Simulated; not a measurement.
Single-point calculation, with input and output: LuC

- system: LuC (P-6m2, 2 atoms in the cell)
- method: DFT, r2SCAN, plane waves, PAW, spin-polarised

The structure was built on a prototype by a generator; it need not be a known phase.

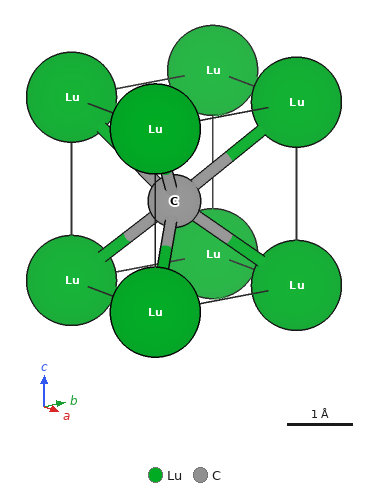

Fig. 1: The structure as given in the input (ball-and-stick view of the cell of the calculation, seen slightly off an axis). An atom can appear more than once, as a periodic image. Near neighbours in the periodic cell (some may lie outside the picture): Lu has 6 C at 2.48 Å; C has 6 Lu at 2.48 Å.

## Input
```yaml
crystal:
  lattice:
    - [3.509274827779, 0.0, 0.0]
    - [-1.75463741389, 3.039121149718, 0.0]
    - [0.0, 0.0, 2.8600168872]
  atoms:
    - { symbol: Lu, position: [-3.700743415525e-17, 0.0, 0.0], spin: 2.0 }
    - { symbol: C, position: [0.6666666666667, 0.3333333333333, 0.5], spin: 1.0 }
basis:
  ecutwfc: "250 eV"
  ecutrho_ratio: 4
kpoints:
  mp_grid: { grid: [12, 12, 12] }
hamiltonian:
  xc: r2scan
scf:
  occupations: { method: gaussian, width: 0.025 }
output:
  forces: true
  stress: true
  write_density: true
  write_potential: true
  elf: true
  volumetric_format: npy
magnetization:
  spin_polarized: true
```

Command:
```bash
dft run input.yaml --threads 2 --pin off --max-ram 2662MiB --backend cpu --events-out ev --progress --plain --runs-dir out
```

## Log
```
Warning: basis.ecutwfc = 250 eV is below the records' recommended 500 eV, and the density's cutoff is lower with it unless basis.ecutrho_ratio is high enough to keep the records' density cutoff: compare with a run at a higher cutoff
Warning: basis.ecutrho_ratio = 4 (ecutrho = 1000 eV) is below the records' recommended 2000 eV
Warning: where an SCF of this run starts from atoms to list the orders of its open shells, Lu (site 0, from 0) starts with 0.04 μB on its 4f shell and 1.04 μB on its 5d shell, in the place of the 2.00 μB that the deck gives it: its open shells can hold no more by Hund's first rule. To start from spheres of the given moment, type scf.initial_density.shell_occupations: []
Engine: dft, aarch64-unknown-linux-gnu
Pseudopotentials: kind: paw
Pseudopotential: Lu, paw, valence charge 25, recommended cutoff 500 eV (meta_gga), Lu.paw
Pseudopotential: C, paw, valence charge 4, recommended cutoff 500 eV (meta_gga), C.paw
Functional definition: r2SCAN
  parameter k0 = 0.174
  parameter k1 = 0.065
  parameter a1 = 4.9479
  exchange = r2scan_x(k0 = k0, k1 = k1, a1 = a1)
  correlation = r2scan_c
Crystal: 2 atoms, lattice volume = 30.502 Å³
Basis set: ecut = 250 eV, 277 PW (Γ), exchange–correlation on 80×80×60 points (64 copies of the dense FFT grid, shifted against one another)
Bands: 20, of which v1, the nominal top of the filled ones, is band 15 counted from 1 (14 counted from 0)
Symmetry: 12 space group operations
Space group: P-6m2 (ITA 187), of the structure as read, at distance tolerance 3.1e-5 Å
Magnetic group: BNS 187.209 (UNI 1439), of the structure as read, at distance tolerance 3.1e-5 Å
k-points: 133 of 1728 (time reversal used)
Non-local potential: Lu, projectors of the file, l = 0: 3, l = 1: 2, l = 2: 2, l = 3: 3
Non-local potential: C, projectors of the file, l = 0: 2, l = 1: 2, l = 2: 1
PAW form: soft (Blöchl's): semilocal exchange-correlation on the pseudo side does not see the compensation charge
PAW frozen core: Lu, regenerated for the run's functional (the file was generated under x = pbe(κ = 0.804, μ = 0.2195149727645171), c = pbe(β = 0.06672455060314922))
PAW frozen core: C, regenerated for the run's functional (the file was generated under x = pbe(κ = 0.804, μ = 0.2195149727645171), c = pbe(β = 0.06672455060314922))
PAW one-centre angular grid: Lu, 974 points (default); XC on 160 Gauss nodes
PAW one-centre angular grid: C, 302 points (default); XC on 239 of its mesh's 2573 points in the sphere
Initial density: superposition of atomic densities (chi_scale 0.1, normalization cell, long waves kept (reshape's long-wave potential 0.00 eV rms))
Starting moments: Σ|m| = 3 μB on 2 of 2 sites
Initial wavefunctions: pseudopotential atomic-orbital guess
Functional: x = r2scan, c = r2scan; τ floored in thin density (d = 2e-4 eV/Å³)
iter 1 solved again at ethr=1.07e-3 eV; its pass at ethr=3.10e-3 eV (dr2=3.11e-1 eV) is discarded
SCF iter   1: F=—  HF=-14991.115361 eV  |F-HF|=—  |Δ(HF+E_count)|=         —  Δρ=4.13e-2 (↑4.13e-2 ↓2.92e-2)  dr2=4.33e-1  dr2_τ=2.67e-2  dr2_m=1.97e-1  M=0.802 μB ∫|m|=0.805 μB  β_m=0.49  ethr=1.07e-3  ⟨swp⟩=2.9  Hψ=31675  notcnv=0
Mixer restart at iter 1: flushing history
preconditioner: auto → none  [metal: Δε(μ)=0.013 eV  Ē_g=15.565 eV  σ=0.025 eV  W_gap=0.28  n_scr=8 (ndim 8)  ℏωp=34.9 eV  f_vac=0.000  D(μ)=2.37/eV (n_scr^D=26)  sad-step TF]
SCF iter   2: F=—  HF=-14991.041043 eV  |F-HF|=—  |Δ(HF+E_count)|=   7.43e-2  Δρ=2.24e-2 (↑2.09e-2 ↓2.24e-2)  dr2=2.66e-1  dr2_τ=4.99e-3  dr2_m=6.45e-2  M=0.688 μB ∫|m|=0.690 μB  β_m=0.56  ethr=1.07e-3  ⟨swp⟩=3.3  Hψ=12749  notcnv=0  defer=183  κ⁻¹=1.0e0(r=1)
SCF iter   3: F=—  HF=-14992.329458 eV  |F-HF|=—  |Δ(HF+E_count)|=         —  Δρ=3.38e-2 (↑2.36e-2 ↓3.38e-2)  dr2=2.67e-1  dr2_τ=1.14e-2  dr2_m=1.76e-1  M=-0.013 μB ∫|m|=0.080 μB  β_m=1.00  ethr=9.17e-4  ⟨swp⟩=2.0  Hψ=8229  notcnv=0  defer=321
Mixer restart at iter 3: flushing history
SCF iter   4: F=—  HF=-14993.540104 eV  |F-HF|=—  |Δ(HF+E_count)|=    1.21e0  Δρ=6.58e-3 (↑6.58e-3 ↓4.82e-3)  dr2=2.24e-2  dr2_τ=3.88e-4  dr2_m=6.19e-4  M=-0.003 μB ∫|m|=0.022 μB  β_m=0.37  ethr=1.72e-4  ⟨swp⟩=3.2  Hψ=11630  notcnv=0  defer=324
SCF iter   5: F=—  HF=-14993.535399 eV  |F-HF|=—  |Δ(HF+E_count)|=   4.70e-3  Δρ=3.73e-3 (↑3.73e-3 ↓2.66e-3)  dr2=6.31e-3  dr2_τ=1.09e-4  dr2_m=3.11e-4  M=-0.001 μB ∫|m|=0.016 μB  β_m=0.33  ethr=7.71e-5  ⟨swp⟩=2.1  Hψ=11105  notcnv=0  defer=324  κ⁻¹=1.0e0(r=1)
SCF iter   6: F=—  HF=-14993.539025 eV  |F-HF|=—  |Δ(HF+E_count)|=   3.63e-3  Δρ=2.15e-3 (↑2.15e-3 ↓1.52e-3)  dr2=2.38e-3  dr2_τ=2.38e-5  dr2_m=1.27e-4  M=-0.001 μB ∫|m|=0.010 μB  β_m=0.63  ethr=2.18e-5  ⟨swp⟩=2.7  Hψ=9120  notcnv=0  defer=324  κ⁻¹=5.6e-2(r=2)
SCF iter   7: F=—  HF=-14993.542703 eV  |F-HF|=—  |Δ(HF+E_count)|=   3.68e-3  Δρ=6.24e-4 (↑6.24e-4 ↓4.29e-4)  dr2=1.71e-4  dr2_τ=4.38e-6  dr2_m=6.79e-6  M=0.000 μB ∫|m|=0.003 μB  β_m=0.30  ethr=8.19e-6  ⟨swp⟩=2.0  Hψ=9596  notcnv=0  defer=324  κ⁻¹=1.2e-2(r=3)
SCF iter   8: F=—  HF=-14993.543004 eV  |F-HF|=—  |Δ(HF+E_count)|=   3.01e-4  Δρ=2.72e-4 (↑2.72e-4 ↓2.17e-4)  dr2=4.13e-5  dr2_τ=5.07e-7  dr2_m=1.22e-6  M=0.000 μB ∫|m|=0.001 μB  β_m=0.36  ethr=5.88e-7  ⟨swp⟩=2.0  Hψ=8569  notcnv=0  defer=324  κ⁻¹=1.6e-3(r=4)
SCF iter   9: F=—  HF=-14993.543040 eV  |F-HF|=—  |Δ(HF+E_count)|=   3.58e-5  Δρ=5.47e-5 (↑5.47e-5 ↓4.79e-5)  dr2=9.70e-7  dr2_τ=2.05e-8  dr2_m=2.66e-7  M=0.000 μB ∫|m|=0.000 μB  β_m=0.47  ethr=1.42e-7  ⟨swp⟩=2.0  Hψ=8213  notcnv=0  defer=324  κ⁻¹=1.2e-4(r=5)
SCF iter  10: F=—  HF=-14993.543041 eV  |F-HF|=—  |Δ(HF+E_count)|=   9.99e-7  Δρ=3.17e-5 (↑3.17e-5 ↓2.36e-5)  dr2=2.48e-7  dr2_τ=7.43e-9  dr2_m=8.25e-8  M=0.000 μB ∫|m|=0.000 μB  β_m=0.42  ethr=3.35e-9  ⟨swp⟩=2.1  Hψ=8632  notcnv=0  defer=324  κ⁻¹=1.2e-5(r=6)
SCF iter  11: F=—  HF=-14993.543042 eV  |F-HF|=—  |Δ(HF+E_count)|=   5.00e-7  Δρ=5.90e-6 (↑5.90e-6 ↓3.29e-6)  dr2=2.15e-8  dr2_τ=2.34e-10  dr2_m=1.83e-9  M=0.000 μB ∫|m|=0.000 μB  β_m=0.37  ethr=8.55e-10  ⟨swp⟩=2.0  Hψ=9025  notcnv=0  defer=324  κ⁻¹=1.1e-6(r=7)
SCF iter  12: F=—  HF=-14993.543042 eV  |F-HF|=—  |Δ(HF+E_count)|=   1.69e-8  Δρ=2.20e-6 (↑2.16e-6 ↓2.20e-6)  dr2=2.40e-9  dr2_τ=7.88e-11  dr2_m=5.79e-10  M=0.000 μB ∫|m|=0.000 μB  β_m=0.47  ethr=7.43e-11  ⟨swp⟩=2.0  Hψ=8547  notcnv=0  defer=324  κ⁻¹=3.0e-7(r=8)
SCF iter  13: F=—  HF=-14993.543042 eV  |F-HF|=—  |Δ(HF+E_count)|=   1.78e-9  Δρ=1.31e-6 (↑7.45e-7 ↓1.31e-6)  dr2=2.34e-10  dr2_τ=9.50e-12  dr2_m=1.95e-10  M=0.000 μB ∫|m|=0.000 μB  β_m=0.30  ethr=8.27e-12  ⟨swp⟩=2.0  Hψ=8825  notcnv=0  defer=324  κ⁻¹=3.9e-8(r=8)
SCF iter  14: F=-14993.543042 eV  HF=-14993.543042 eV  |F-HF|=1.82e-12  |Δ(HF+E_count)|=  9.95e-10  Δρ=3.81e-7 (↑2.57e-7 ↓3.81e-7)  dr2=5.89e-11  dr2_τ=1.97e-12  dr2_m=1.52e-11  M=0.000 μB ∫|m|=0.000 μB  ethr=1.00e-12  ⟨swp⟩=8.5  Hψ=28330  notcnv=0
SCF 1 converged in 14 iterations: F = -14993.543042 eV  dr2 = 5.89e-11
  greatest PAW one-centre occupation: 0.997 electrons in one spin orbital (limit 2), on the Lu atom at site 0 (counted from 0), in its partial waves of l = 0
```

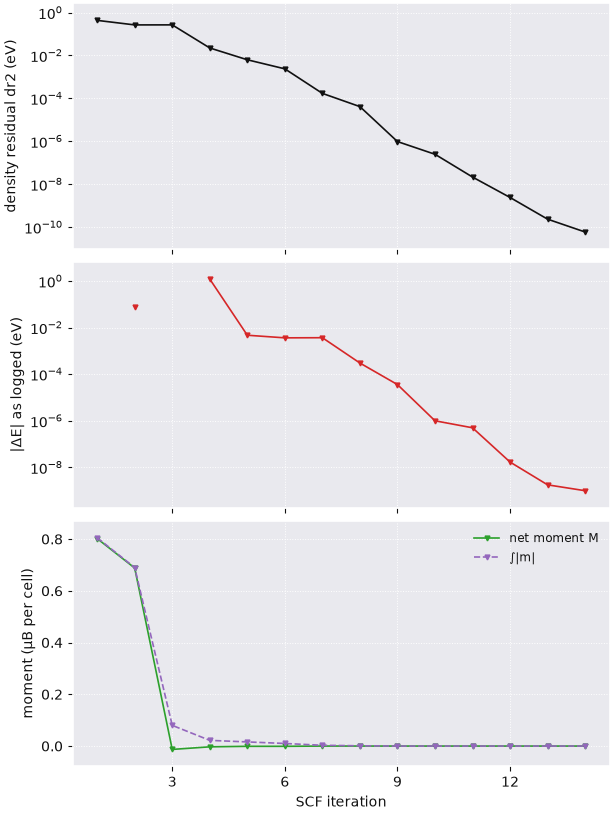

Fig. 2: Convergence of the self-consistent field: density residual dr2, size of the energy change and magnetic moment against the SCF iteration. The residual falls almost steadily, with no more than small rises. The net moment goes from 0.8 to 0.0 μB per cell, and ∫|m| falls to zero.

```
WARN: the starting moments were not kept: the SCF closed with an absolute magnetisation of 4.8e-6 μB, where they sum to 3 μB in size (2 sites). That is at most 0.1 of that sum. Measured as dr2_m measures the in/out step, that magnetisation stands 3.7e-12 eV from none, at or under the dr2_threshold of 1.0e-7 eV: it is no larger than a step whose dr2_m would equal this threshold. The system may hold no moment; this SCF shows only that its start led to no more than that. To try another start: raise the starting moments (crystal.atoms[].spin, magnetization.per_species, magnetization.initial_magnetization, or on a non-collinear deck that types none of these the spinor_matrix: blocks that start its atoms; where the total moment is fixed, keep their sum and leave initial_magnetization as it is; typed ones take the place of any that the run laid by itself, positive ones on a crystal's lanthanoids without a Hubbard term where scf.initial_density.shell_occupations: [] is typed) or, if the notice of its spin-set hold's release reads "site moments contracting" or "site moments show no strong build", lengthen the hold (scf.mixing.spin_hold: { on: { confirm: 4 } }). Each may lead to a state that holds a moment. A second SCF, from the converged charge density, with the starting moments and any scf.initial_density.shell_occupations laid on it anew, would have followed, and was not run: the deck does not ask for one (magnetization.retry_lost_moments is false, the default). To let it run, set magnetization.retry_lost_moments: true and run the deck again, where that key's refused combinations let it; where memory then withholds it, that run's warning says so.
this state was not tested for a lower state beside it, because the mixer in use, unlike msr1, does not test its closes by its own steps (another_mixer; see scf.mixing.algorithm and scf.lower_state_search)
SCF converged after 14 iterations
Magnetization: 0.0000 μB (14.5000 up, 14.5000 down)
Absolute magnetization: 0.0000 μB (∫|ρ↑−ρ↓|, with the PAW one-centre terms)
Spin contamination: 0.0000 ħ² per cell (⟨S²⟩ above its minimum at these occupations)
Per-site moments (μB) at R_I (Å): [(4.4982576956099686e-7, 1.0229606970651048), (4.086421550424301e-7, 1.0229606970651048)]
Free energy (F): -14993.543042 eV
Harris-Foulkes:  -14993.543042 eV  (|F-HF|=1.82e-12)
Internal energy: -14993.542738 eV  (E = F + TS)
E sigma→0 (E₀):  -14993.542890 eV
Entropy (-TS):   -0.000304 eV (-0.152 meV/atom)
Fermi energy:    14.309211 eV
--- Per-component energies (eV) ---
  E_band       = 47.525938
  E_kinetic    = 508.987233
  E_local      = -6627.345423  (includes V_loc(G=0)·N_el)
  E_nonlocal   = 625.919794
  E_hartree    = 2792.793088
  E_xc         = -263.094478
  E_vxc        = -358.908598  (∫ρ·V_xc dr)
  E_paw        = -7512.114936  (= ΣΔE_a)
  E_vpaw       = 293.981149  (= ΣTr[D̂ρ^β])
  E_aug_tail   = -0.001533  (compensation charges beyond the density's cutoff)
  E_vtau       = 19.307092  (kinetic-family band-sum trace: ∫τ·v_τ [+ j·A + Jᵃ·Aᵃ] dr)
  E_ewald      = -4519.339232
  E_core_change = 0.652749  (= ΣΔE_core)
  E_smearing   = -0.000304  (= −TS)
  E_closure    = -0.000000  (closes the sum)
  Σ components = -14993.543042   (vs F -14993.543042, Δ=0.00e0)
--- Forces (eV/Å), atoms counted from 1 ---
  atom   1  Lu    -0.00000000     0.00000000     0.00000000
  atom   2  C     -0.00000000     0.00000000     0.00000000
  max |Σ_I F_I| component: 7.40e-17 eV/Å
--- Stress (GPa, compression-positive) ---
        2.282292       0.000000       0.000000
        0.000000       2.282292       0.000000
        0.000000       0.000000       1.209016
  P = ⅓ Tr σ = 1.9245 GPa (19.245 kbar)
--- Band table (eV; the first three rows and the last of 266) ---
  k-point 0 ↑: bands = ["-42.3616", "-12.1684", "-12.1684", "-11.7338", "2.9009", "9.3702", "9.3702", "9.4632", "9.4824", "9.5196", "9.5196", "9.5288", "13.3605", "13.3605", "15.3189", "17.2756", "19.1878", "22.5400", "22.5400", "22.9680"]
  k-point 1 ↑: bands = ["-42.3543", "-12.1567", "-12.1567", "-11.8399", "3.0491", "9.3775", "9.3775", "9.4578", "9.4707", "9.5097", "9.5097", "9.5294", "13.4479", "13.4479", "15.1379", "17.2715", "19.4807", "21.3622", "21.3622", "23.7845"]
  k-point 2 ↑: bands = ["-42.3345", "-12.1247", "-12.1247", "-12.1208", "3.4688", "9.3976", "9.3976", "9.4160", "9.4721", "9.4856", "9.4856", "9.5309", "13.6882", "13.6882", "14.2384", "18.0268", "20.0496", "20.0499", "20.0499", "23.9007"]
  k-point 132 ↓: bands = ["-42.2355", "-13.0412", "-12.2506", "-12.2049", "5.3252", "9.3485", "9.4780", "9.4926", "9.5262", "9.5263", "9.5463", "9.5979", "11.0373", "11.8449", "14.9147", "18.3542", "21.5534", "21.7222", "24.5443", "25.3520"]
```

## File rho_z.tsv
```
# z_ang	rho[e/angstrom^3]	rho_spin[e/angstrom^3]
# format = dft-planar-average/11
# lattice	3.509274828	0.000000000	0.000000000
# lattice	-1.754637414	3.039121150	0.000000000
# lattice	0.000000000	0.000000000	2.860016887
# sites	2
# site	71	-0.000000000	-0.000000000	0.000000000
# site	6	1.754637414	1.013040383	1.430008444
0.000000	2.654639e0	-1.685963e-7
0.190668	2.209218e0	-1.734711e-7
0.381336	1.336742e0	-1.584279e-7
0.572003	6.891034e-1	-1.224194e-7
0.762671	4.083409e-1	-9.506144e-8
0.953339	3.556362e-1	-2.379452e-9
1.144007	3.853257e-1	2.354542e-7
1.334675	4.189018e-1	5.025965e-7
1.525342	4.189018e-1	5.025965e-7
1.716010	3.853257e-1	2.354542e-7
1.906678	3.556362e-1	-2.379452e-9
2.097346	4.083409e-1	-9.506144e-8
2.288014	6.891034e-1	-1.224194e-7
2.478681	1.336742e0	-1.584279e-7
2.669349	2.209218e0	-1.734711e-7
```

## File v_z.tsv
```
# z_ang	v_es[eV]	v_tot_up[eV]	v_tot_dn[eV]
# format = dft-planar-average/11
# xc	r2scan
# density_cutoff_ev	1000
# datasets	Lu=:simpson_from_first_knot:soft:shift=0	C=:simpson_from_first_knot:soft:shift=0
# lattice	3.509274828	0.000000000	0.000000000
# lattice	-1.754637414	3.039121150	0.000000000
# lattice	0.000000000	0.000000000	2.860016887
# sites	2
# site	71	-0.000000000	-0.000000000	0.000000000
# site	6	1.754637414	1.013040383	1.430008444
0.000000	-1.034046e0	-1.414953e1	-1.414952e1
0.190668	6.595300e-2	-1.279131e1	-1.279131e1
0.381336	2.999165e0	-9.452773e0	-9.452778e0
0.572003	6.713788e0	-5.094738e0	-5.094746e0
0.762671	9.959405e0	-1.341257e0	-1.341264e0
0.953339	1.117571e1	-5.912666e-2	-5.912731e-2
1.144007	1.047961e1	-1.036816e0	-1.036811e0
1.334675	9.536789e0	-2.131831e0	-2.131817e0
1.525342	9.536789e0	-2.131831e0	-2.131817e0
1.716010	1.047961e1	-1.036816e0	-1.036811e0
1.906678	1.117571e1	-5.912666e-2	-5.912731e-2
2.097346	9.959405e0	-1.341257e0	-1.341264e0
2.288014	6.713788e0	-5.094738e0	-5.094746e0
2.478681	2.999165e0	-9.452773e0	-9.452778e0
2.669349	6.595300e-2	-1.279131e1	-1.279131e1
```

## Results in brief

```csv
quantity,value
outcome,converged
space group (tolerance 0.01 Å),P-6m2 (187)
electrons treated,29
free energy,−14993.5430 eV
Fermi energy,14.309 eV
net moment of the cell,0.00 μB
integrated absolute moment,0.00 μB
pressure,1.92 GPa
largest force (length of the vector),under 0.001 eV/Å
hardware,"2 threads of Arm Neoverse N1, 24 GiB of memory available, shared host"
wall time,24 s (CPU time 46 s)
peak memory,0.38 GiB
```

## Notes

Settings chosen away from the usual ones: scf.occupations.method = "gaussian", scf.occupations.width = 0.025, basis.ecutwfc = "250 eV", magnetization = {"spin_polarized": true}. These settings are looser than, or depart from, a standard set-up, so the numbers are not reference values for this system. The program warns: the cutoff is below the recommended one; some starting moments were not kept; the state was not tested for a lower one.
